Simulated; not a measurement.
**Geometry relaxation of YbHgBi (part 1 of 3)**

YbHgBi (P6₃/mmc, 6 atoms in the cell), computed with DFT with r2SCAN, PAW plane waves, spin–orbit coupling, U = 4.75 eV, J = 0.74 eV on Yb f.

The structure is a generated one, with these elements put on the sites of a known structure type; it need not be a known phase. The run did not end well. Figures and captions count atoms from 1; the log counts them from 0 in places.

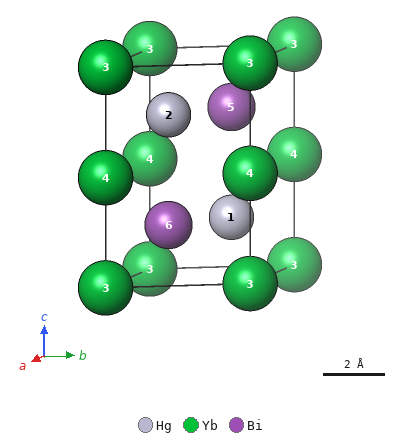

*The structure as given in the input (spheres-only view of the cell of the calculation, seen slightly off an axis; atoms are numbered from 1 in the order of the input).*

### Input file
```yaml
crystal:
  lattice:
    - [4.870512, 0.0, 0.0]
    - [-2.435256, 4.217989, 0.0]
    - [0.0, 0.0, 7.309241]
  atoms:
    - { symbol: Hg, position: [0.3333, 0.6667, 0.25] }
    - { symbol: Hg, position: [0.6666, 0.3333, 0.75] }
    - { symbol: Yb, position: [0.0, 0.0, 0.0] }
    - { symbol: Yb, position: [0.0, 0.0, 0.5] }
    - { symbol: Bi, position: [0.3333, 0.6667, 0.75] }
    - { symbol: Bi, position: [0.6666, 0.3333, 0.25] }
kpoints:
  mp_grid: { grid: [5, 5, 3], shift: [0, 0, 0] }
magnetization:
  noncollinear: true
  spin_orbit: true
scf:
  occupations: { method: fermi_dirac }
  lower_state_search: "off"
hamiltonian:
  pseudopotentials: { kind: paw_fr }
  xc: r2scan
  hubbard:
    projectors: all-electron-ortho-atomic
    sites: [{ species: Yb, l: f, u: 4.75, j: 0.74 }]
basis:
  ecutwfc: 500
  fft_grid_basis: typed
relax:
  max_steps: 60
  cell: { p_target: 0.0 }
  f_tol: 0.03
output:
  forces: true
  stress: true
  eigenvalues: true
  bader: true
  populations: true
  elf: true
  write_potential: true
  volumetric_format: npy
  dos:
    e_range: [-12, 8]
    de: 0.05
    projected: { site_lists: { Bi: [Bi], Hg: [Hg], Yb: [Yb] } }
    method: { smearing: { sigma: 0.1, scheme: gaussian } }
checkpoint:
  read: saved_state
```

Command:
```bash
dft run input.yaml --threads 2 --pin off --max-ram 2560MiB --backend cpu --events-out ev --progress --plain --runs-dir out
```

### Log
```
Hg: projections on atomic orbitals take those of the free atom [Kr 4d10 4f14] 5s2 5p6 5d10 6s2, of charge +0.00 (hamiltonian.pseudopotentials.projection_atoms); the dataset's partial waves leave at most 5.5e-6 of an orbital's norm unspanned inside its sphere
Yb: projections on atomic orbitals take those of the free atom [Kr 4d10] 4f14 5s2 5p6 5d0 6s2, of charge +0.00 (hamiltonian.pseudopotentials.projection_atoms); the dataset's partial waves leave at most 1.3e-4 of an orbital's norm unspanned inside its sphere
Bi: projections on atomic orbitals take those of the free atom [Xe 4f14] 5d10 6s2 6p3, of charge +0.00 (hamiltonian.pseudopotentials.projection_atoms); the dataset's partial waves leave at most 2.9e-6 of an orbital's norm unspanned inside its sphere
Engine: dft, x86_64-unknown-linux-gnu
Pseudopotentials: kind: paw_fr
Pseudopotential: Hg, paw_fr, valence charge 20, recommended cutoff 500 eV (meta_gga), Hg.paw#standard-fr
Pseudopotential: Yb, paw_fr, valence charge 24, recommended cutoff 500 eV (meta_gga), Yb.paw#standard-fr
Pseudopotential: Bi, paw_fr, valence charge 15, recommended cutoff 500 eV (meta_gga), Bi.paw#standard-fr
Functional definition: r2SCAN
  parameter k0 = 0.174
  parameter k1 = 0.065
  parameter a1 = 4.9479
  exchange = r2scan_x(k0 = k0, k1 = k1, a1 = a1)
  correlation = r2scan_c
non-collinear run that drives no moment, with spin-orbit: no starting moment large enough to seed its density (crystal.atoms[].spin), no starting occupations that ask for one, no magnetisation constraint and no magnetic field, so the semilocal B_xc is pinned to zero
Crystal: 6 atoms, lattice volume = 150.159 Å³
Basis set: ecut = 500 eV, 3765 PW (Γ), exchange–correlation on 144×144×216 points (64 copies of the dense FFT grid, shifted against one another)
Bands: 142, of which v1, the nominal top of the filled ones, is band 118 counted from 1 (117 counted from 0)
Symmetry: 4 space group operations + 4 with time reversal
Magnetic group: BNS 40.204 (UNI 302), of the structure as read, at distance tolerance 5.3e-5 Å
k-points: 18 of 75 (time reversal used)
Projection manifold: j_resolved (fully-relativistic pseudo-atomic orbitals)
Non-local potential: Hg, projectors of the file, l = 0: 3, l = 1: 4, l = 2: 4, l = 3: 2
Non-local potential: Yb, projectors of the file, l = 0: 3, l = 1: 4, l = 2: 4, l = 3: 6
Non-local potential: Bi, projectors of the file, l = 0: 2, l = 1: 4, l = 2: 4, l = 3: 4
PAW form: soft (Blöchl's): semilocal exchange-correlation on the pseudo side does not see the compensation charge
PAW frozen core: Hg, regenerated for the run's functional (the file was generated under x = pbe(κ = 0.804, μ = 0.2195149727645171), c = pbe(β = 0.06672455060314922))
PAW frozen core: Yb, regenerated for the run's functional (the file was generated under x = pbe(κ = 0.804, μ = 0.2195149727645171), c = pbe(β = 0.06672455060314922))
PAW frozen core: Bi, regenerated for the run's functional (the file was generated under x = pbe(κ = 0.804, μ = 0.2195149727645171), c = pbe(β = 0.06672455060314922))
PAW one-centre angular grid: Hg, 590 points (default); XC on 160 Gauss nodes
PAW one-centre angular grid: Yb, 2702 points (default); XC on 224 Gauss nodes
PAW one-centre angular grid: Bi, 590 points (default); XC on 285 of its mesh's 2899 points in the sphere
Initial density: read from a saved state, or passed on in memory by an earlier SCF of this step, an earlier step, the calling program or the single point that the run made first
Initial wavefunctions: pseudopotential atomic-orbital guess
Functional: x = r2scan, c = r2scan; τ floored in thin density (d = 2e-4 eV/Å³)
iter 1 solved again at ethr=4.94e-6 eV; its pass at ethr=3.10e-3 eV (dr2=5.83e-3 eV) is discarded
SCF iter   1: F=-79925.996789 eV  HF=-79925.992553 eV  |F-HF|=4.24e-3  |Δ(HF+E_count)|=         —  Δρ=2.37e-3  dr2=5.66e-3  dr2_τ=2.02e-4  dr2_m=0.00e0 (ungated)  ethr=4.94e-6  |M|=0.00e0 ∫|m|=0.00e0 μB  |m|>n=0.0e0 m-floor=0.0e0 τ_xc=0.0e0  β_m=0.30  ⟨swp⟩=3.1  Hψ=20240  notcnv=0
preconditioner: auto → Kerker (q_TF=auto, 2.621 Å⁻¹)  [metal: Δε(μ)=0.047 eV  Ē_g=14.349 eV  σ=0.100 eV  W_gap=0.12  n_scr=42 (ndim 8)  ℏωp=30.0 eV  f_vac=0.000  D(μ)=3.76/eV (n_scr^D=22)]
spin=Noncollinear: Kerker preconditioning applied to the charge; magnetization (m_x, m_y, m_z) channels mix plain (no charge-response kernel on spin).
SCF iter   2: F=-79925.998905 eV  HF=-79925.997898 eV  |F-HF|=1.01e-3  |Δ(HF+E_count)|=   5.35e-3  Δρ=1.53e-3  dr2=2.77e-3  dr2_τ=7.81e-5  dr2_m=0.00e0 (ungated)  ethr=4.80e-6  |M|=0.00e0 ∫|m|=0.00e0 μB  |m|>n=0.0e0 m-floor=0.0e0 τ_xc=0.0e0  β_m=0.43  ⟨swp⟩=2.0  Hψ=3798  notcnv=0
SCF iter   3: F=-79925.998579 eV  HF=-79925.999715 eV  |F-HF|=1.14e-3  |Δ(HF+E_count)|=   1.82e-3  Δρ=1.21e-3  dr2=2.15e-3  dr2_τ=2.55e-5  dr2_m=0.00e0 (ungated)  ethr=2.35e-6  |M|=0.00e0 ∫|m|=0.00e0 μB  |m|>n=0.0e0 m-floor=0.0e0 τ_xc=0.0e0  β_m=0.44  ⟨swp⟩=2.3  Hψ=4430  notcnv=0
SCF iter   4: F=-79926.000159 eV  HF=-79926.000198 eV  |F-HF|=3.98e-5  |Δ(HF+E_count)|=   4.84e-4  Δρ=2.60e-4  dr2=2.16e-4  dr2_τ=8.12e-7  dr2_m=0.00e0 (ungated)  ethr=1.83e-6  |M|=0.00e0 ∫|m|=0.00e0 μB  |m|>n=0.0e0 m-floor=0.0e0 τ_xc=0.0e0  β_m=0.72  ⟨swp⟩=2.0  Hψ=4332  notcnv=0
SCF iter   5: F=-79926.000208 eV  HF=-79926.000227 eV  |F-HF|=1.83e-5  |Δ(HF+E_count)|=   2.82e-5  Δρ=1.53e-4  dr2=7.51e-5  dr2_τ=3.45e-7  dr2_m=0.00e0 (ungated)  ethr=1.83e-7  |M|=0.00e0 ∫|m|=0.00e0 μB  |m|>n=0.0e0 m-floor=0.0e0 τ_xc=0.0e0  β_m=0.86  ⟨swp⟩=2.0  Hψ=4741  notcnv=0
SCF iter   6: F=-79926.000448 eV  HF=-79926.000454 eV  |F-HF|=5.68e-6  |Δ(HF+E_count)|=   2.27e-4  Δρ=7.12e-5  dr2=8.72e-6  dr2_τ=7.00e-8  dr2_m=0.00e0 (ungated)  ethr=6.37e-8  |M|=0.00e0 ∫|m|=0.00e0 μB  |m|>n=0.0e0 m-floor=0.0e0 τ_xc=0.0e0  β_m=0.86  ⟨swp⟩=2.0  Hψ=4333  notcnv=0
SCF iter   7: F=-79926.000456 eV  HF=-79926.000455 eV  |F-HF|=4.61e-7  |Δ(HF+E_count)|=   1.12e-6  Δρ=2.23e-5  dr2=7.71e-7  dr2_τ=4.43e-9  dr2_m=0.00e0 (ungated)  ethr=7.39e-9  |M|=0.00e0 ∫|m|=0.00e0 μB  |m|>n=0.0e0 m-floor=0.0e0 τ_xc=0.0e0  β_m=0.93  ⟨swp⟩=2.0  Hψ=4553  notcnv=0
SCF iter   8: F=-79926.000456 eV  HF=-79926.000456 eV  |F-HF|=1.54e-7  |Δ(HF+E_count)|=   5.70e-7  Δρ=1.20e-5  dr2=3.06e-7  dr2_τ=1.75e-9  dr2_m=0.00e0 (ungated)  ethr=6.53e-10  |M|=0.00e0 ∫|m|=0.00e0 μB  |m|>n=0.0e0 m-floor=0.0e0 τ_xc=0.0e0  β_m=0.97  ⟨swp⟩=2.2  Hψ=4620  notcnv=0
SCF iter   9: F=-79926.000456 eV  HF=-79926.000456 eV  |F-HF|=1.56e-9  |Δ(HF+E_count)|=   8.51e-8  Δρ=2.73e-6  dr2=1.22e-8  dr2_τ=1.25e-10  dr2_m=0.00e0 (ungated)  ethr=8.47e-11  |M|=0.00e0 ∫|m|=0.00e0 μB  |m|>n=0.0e0 m-floor=0.0e0 τ_xc=0.0e0  ⟨swp⟩=11.9  Hψ=27161  notcnv=0
SCF 1 converged in 9 iterations: F = -79926.000456 eV  dr2 = 1.22e-8
  greatest PAW one-centre occupation: 1.001 electrons in one spin orbital (limit 2), on the Hg atom at site 1 (counted from 0), in its partial waves of l = 0
relax step   1: F+E_penalty+E_count = -79926.00045575 eV  Δ(F+E_penalty+E_count) = +0.000e0 eV  max|allowed force component| = 2.161e-3 eV/Å  Δτ_max = 0.0000 Å  P = +9.409 GPa  Ω = 150.159 Å³  (9 SCF iters, dr2 threshold 1.00e-7 eV, accepted)
Crystal: 6 atoms, lattice volume = 168.006 Å³
Basis set: ecut = 500 eV, 4275 PW (Γ), exchange–correlation on 144×144×216 points (64 copies of the dense FFT grid, shifted against one another)
Projection manifold: j_resolved (fully-relativistic pseudo-atomic orbitals)
Initial density: handed on by an earlier stage of this run
Initial wavefunctions: those handed on with the density
iter 1 solved again at ethr=1.87e-4 eV; its pass at ethr=3.10e-3 eV (dr2=2.20e-1 eV) is discarded
SCF iter   1: F=-79926.478825 eV  HF=-79924.920298 eV  |F-HF|=1.56e0  |Δ(HF+E_count)|=         —  Δρ=9.18e-3  dr2=2.24e-1  dr2_τ=3.20e-1  dr2_m=0.00e0 (ungated)  ethr=1.87e-4  |M|=0.00e0 ∫|m|=0.00e0 μB  |m|>n=0.0e0 m-floor=0.0e0 τ_xc=0.0e0  β_m=0.30  ⟨swp⟩=2.8  Hψ=16763  notcnv=0
preconditioner: auto → Kerker (q_TF=auto, 2.572 Å⁻¹)  [metal: Δε(μ)=0.117 eV  Ē_g=13.204 eV  σ=0.100 eV  W_gap=0.26  n_scr=42 (ndim 8)  ℏωp=27.8 eV  f_vac=0.000  D(μ)=3.00/eV (n_scr^D=22)]
spin=Noncollinear: Kerker preconditioning applied to the charge; magnetization (m_x, m_y, m_z) channels mix plain (no charge-response kernel on spin).
SCF iter   2: F=-79926.584603 eV  HF=-79926.688715 eV  |F-HF|=1.04e-1  |Δ(HF+E_count)|=    1.77e0  Δρ=4.81e-3  dr2=1.25e-1  dr2_τ=4.47e-4  dr2_m=0.00e0 (ungated)  ethr=1.87e-4  |M|=0.00e0 ∫|m|=0.00e0 μB  |m|>n=0.0e0 m-floor=0.0e0 τ_xc=0.0e0  β_m=0.41  ⟨swp⟩=3.1  Hψ=5178  notcnv=0
SCF iter   3: F=-79926.624836 eV  HF=-79926.668617 eV  |F-HF|=4.38e-2  |Δ(HF+E_count)|=   2.01e-2  Δρ=3.49e-3  dr2=4.72e-2  dr2_τ=1.42e-4  dr2_m=0.00e0 (ungated)  ethr=1.06e-4  |M|=0.00e0 ∫|m|=0.00e0 μB  |m|>n=0.0e0 m-floor=0.0e0 τ_xc=0.0e0  β_m=0.53  ⟨swp⟩=2.1  Hψ=3083  notcnv=0  defer=24
SCF iter   4: F=-79926.567328 eV  HF=-79926.669020 eV  |F-HF|=1.02e-1  |Δ(HF+E_count)|=   4.02e-4  Δρ=4.44e-3  dr2=5.00e-2  dr2_τ=1.78e-4  dr2_m=0.00e0 (ungated)  ethr=4.00e-5  |M|=0.00e0 ∫|m|=0.00e0 μB  |m|>n=0.0e0 m-floor=0.0e0 τ_xc=0.0e0  β_m=0.40  ⟨swp⟩=3.0  Hψ=5500  notcnv=0  defer=24
SCF iter   5: F=-79926.654394 eV  HF=-79926.654132 eV  |F-HF|=2.62e-4  |Δ(HF+E_count)|=   1.49e-2  Δρ=1.31e-3  dr2=2.72e-3  dr2_τ=2.02e-5  dr2_m=0.00e0 (ungated)  ethr=4.00e-5  |M|=0.00e0 ∫|m|=0.00e0 μB  |m|>n=0.0e0 m-floor=0.0e0 τ_xc=0.0e0  β_m=0.70  ⟨swp⟩=2.2  Hψ=4457  notcnv=0  defer=24
SCF iter   6: F=-79926.654452 eV  HF=-79926.654859 eV  |F-HF|=4.08e-4  |Δ(HF+E_count)|=   7.27e-4  Δρ=9.09e-4  dr2=1.40e-3  dr2_τ=7.24e-6  dr2_m=0.00e0 (ungated)  ethr=2.31e-6  |M|=0.00e0 ∫|m|=0.00e0 μB  |m|>n=0.0e0 m-floor=0.0e0 τ_xc=0.0e0  β_m=0.85  ⟨swp⟩=2.1  Hψ=5281  notcnv=0  defer=145
SCF iter   7: F=-79926.654609 eV  HF=-79926.654786 eV  |F-HF|=1.77e-4  |Δ(HF+E_count)|=   7.35e-5  Δρ=4.25e-4  dr2=3.81e-4  dr2_τ=1.39e-6  dr2_m=0.00e0 (ungated)  ethr=1.19e-6  |M|=0.00e0 ∫|m|=0.00e0 μB  |m|>n=0.0e0 m-floor=0.0e0 τ_xc=0.0e0  β_m=0.92  ⟨swp⟩=1.1  Hψ=2505  notcnv=0  defer=145
SCF iter   8: F=-79926.655066 eV  HF=-79926.655064 eV  |F-HF|=1.41e-6  |Δ(HF+E_count)|=   2.79e-4  Δρ=6.80e-5  dr2=1.71e-5  dr2_τ=2.83e-7  dr2_m=0.00e0 (ungated)  ethr=3.23e-7  |M|=0.00e0 ∫|m|=0.00e0 μB  |m|>n=0.0e0 m-floor=0.0e0 τ_xc=0.0e0  β_m=0.96  ⟨swp⟩=2.0  Hψ=4370  notcnv=0  defer=145
SCF iter   9: F=-79926.655069 eV  HF=-79926.655070 eV  |F-HF|=1.58e-6  |Δ(HF+E_count)|=   6.29e-6  Δρ=2.97e-5  dr2=3.53e-6  dr2_τ=1.67e-8  dr2_m=0.00e0 (ungated)  ethr=1.45e-8  |M|=0.00e0 ∫|m|=0.00e0 μB  |m|>n=0.0e0 m-floor=0.0e0 τ_xc=0.0e0  β_m=0.98  ⟨swp⟩=2.0  Hψ=4561  notcnv=0  defer=145
SCF iter  10: F=-79926.655070 eV  HF=-79926.655070 eV  |F-HF|=9.66e-8  |Δ(HF+E_count)|=   2.10e-7  Δρ=9.92e-6  dr2=2.30e-7  dr2_τ=4.11e-9  dr2_m=0.00e0 (ungated)  ethr=5.08e-10  |M|=0.00e0 ∫|m|=0.00e0 μB  |m|>n=0.0e0 m-floor=0.0e0 τ_xc=0.0e0  ⟨swp⟩=19.9  Hψ=33608  notcnv=0
SCF 2 converged in 10 iterations: F = -79926.655070 eV  dr2 = 2.30e-7
[... from here on the iterations of each SCF are left out, up to the last one ...]
  Residual-converged pass: ⟨swp⟩=1.1  Hψ=2629  notcnv=0  max |occ|·‖R‖ = 7.0e-9 eV (tolerance 1.0e-8 eV)  dr2=2.30e-7  dr2_τ=4.11e-9  dr2_m=0.00e0 (ungated)  dr2_onsite=8.90e-8  max |Δocc| = 2.0e-11
relax step   2: F+E_penalty+E_count = -79926.65507019 eV  Δ(F+E_penalty+E_count) = -6.546e-1 eV  max|allowed force component| = 2.182e-4 eV/Å  Δτ_max = 0.0002 Å  P = +1.564 GPa  Ω = 168.006 Å³  energy of the carried Pulay correction = -4.942e-3 eV  (10 SCF iters, dr2 threshold 6.00e-7 eV, accepted)
[... from here on the SCF iterations and repeated set-up lines of each step are left out, up to the last step ...]
SCF 3 converged in 8 iterations: F = -79926.681331 eV  dr2 = 5.21e-7
relax step   3: F+E_penalty+E_count = -79926.68133141 eV  Δ(F+E_penalty+E_count) = -2.626e-2 eV  max|allowed force component| = 1.076e-4 eV/Å  Δτ_max = 0.0000 Å  P = +0.336 GPa  Ω = 172.022 Å³  energy of the carried Pulay correction = -5.979e-3 eV  (8 SCF iters, dr2 threshold 6.00e-7 eV, accepted)
SCF 4 converged in 7 iterations: F = -79926.682659 eV  dr2 = 2.95e-7
relax step   4: F+E_penalty+E_count = -79926.68265881 eV  Δ(F+E_penalty+E_count) = -1.327e-3 eV  max|allowed force component| = 1.002e-4 eV/Å  Δτ_max = 0.0000 Å  P = +0.015 GPa  Ω = 173.109 Å³  energy of the carried Pulay correction = -6.254e-3 eV  (7 SCF iters, dr2 threshold 5.04e-7 eV, accepted)
SCF 5 converged in 12 iterations: F = -79926.683863 eV  dr2 = 5.86e-12
relax step   5: F+E_penalty+E_count = -79926.68386275 eV  Δ(F+E_penalty+E_count) = -1.204e-3 eV  max|allowed force component| = 1.424e-2 eV/Å  Δτ_max = 0.0077 Å  P = +0.014 GPa  Ω = 173.105 Å³  energy of the carried Pulay correction = -6.253e-3 eV  (12 SCF iters, accepted)
SCF 6 converged in 10 iterations: F = -79926.699729 eV  dr2 = 4.12e-8
relax step   6: F+E_penalty+E_count = -79926.69972947 eV  Δ(F+E_penalty+E_count) = -1.587e-2 eV  max|allowed force component| = 5.369e-2 eV/Å  Δτ_max = 0.0262 Å  P = +0.018 GPa  Ω = 172.684 Å³  energy of the carried Pulay correction = -6.144e-3 eV  (10 SCF iters, dr2 threshold 1.49e-7 eV, accepted)
SCF 7 converged in 10 iterations: F = -79926.800844 eV  dr2 = 4.00e-7
relax step   7: F+E_penalty+E_count = -79926.80084379 eV  Δ(F+E_penalty+E_count) = -1.011e-1 eV  max|allowed force component| = 4.160e-2 eV/Å  Δτ_max = 0.0659 Å  P = +0.101 GPa  Ω = 171.560 Å³  energy of the carried Pulay correction = -5.851e-3 eV  (10 SCF iters, dr2 threshold 6.00e-7 eV, accepted)
SCF 8 converged in 11 iterations: F = -79926.904127 eV  dr2 = 1.75e-7
relax step   8: F+E_penalty+E_count = -79926.90412736 eV  Δ(F+E_penalty+E_count) = -1.033e-1 eV  max|allowed force component| = 2.697e-2 eV/Å  Δτ_max = 0.0656 Å  P = +0.506 GPa  Ω = 169.961 Å³  energy of the carried Pulay correction = -5.431e-3 eV  (11 SCF iters, dr2 threshold 6.00e-7 eV, accepted)
SCF 9 converged in 11 iterations: F = -79926.970827 eV  dr2 = 4.18e-8
relax step   9: F+E_penalty+E_count = -79926.97082679 eV  Δ(F+E_penalty+E_count) = -6.670e-2 eV  max|allowed force component| = 1.216e-1 eV/Å  Δτ_max = 0.0360 Å  P = +0.461 GPa  Ω = 170.159 Å³  energy of the carried Pulay correction = -5.472e-3 eV  (11 SCF iters, dr2 threshold 6.00e-7 eV, accepted)
SCF 10 converged in 12 iterations: F = -79926.982462 eV  dr2 = 7.92e-8
relax step  10: F+E_penalty+E_count = -79926.98246165 eV  Δ(F+E_penalty+E_count) = -1.163e-2 eV  max|allowed force component| = 6.567e-2 eV/Å  Δτ_max = 0.0279 Å  P = -0.005 GPa  Ω = 171.605 Å³  energy of the carried Pulay correction = -5.840e-3 eV  (12 SCF iters, dr2 threshold 6.00e-7 eV, accepted)
SCF 11 converged in 10 iterations: F = -79926.983563 eV  dr2 = 1.36e-7
relax step  11: F+E_penalty+E_count = -79926.98356322 eV  Δ(F+E_penalty+E_count) = -1.102e-3 eV  max|allowed force component| = 8.169e-3 eV/Å  Δτ_max = 0.0085 Å  P = -0.042 GPa  Ω = 172.078 Å³  energy of the carried Pulay correction = -5.965e-3 eV  (10 SCF iters, dr2 threshold 2.70e-7 eV, accepted)
SCF 12 converged in 9 iterations: F = -79926.983682 eV  dr2 = 6.34e-9
```

Time and hardware: the run behind this (6 atoms in its input) was stopped at its time limit after 39 min of wall time on 2 threads of AMD EPYC 7B13 (Zen 3), with a peak memory of 2.6 GiB. The host was shared, and the program was a development build.
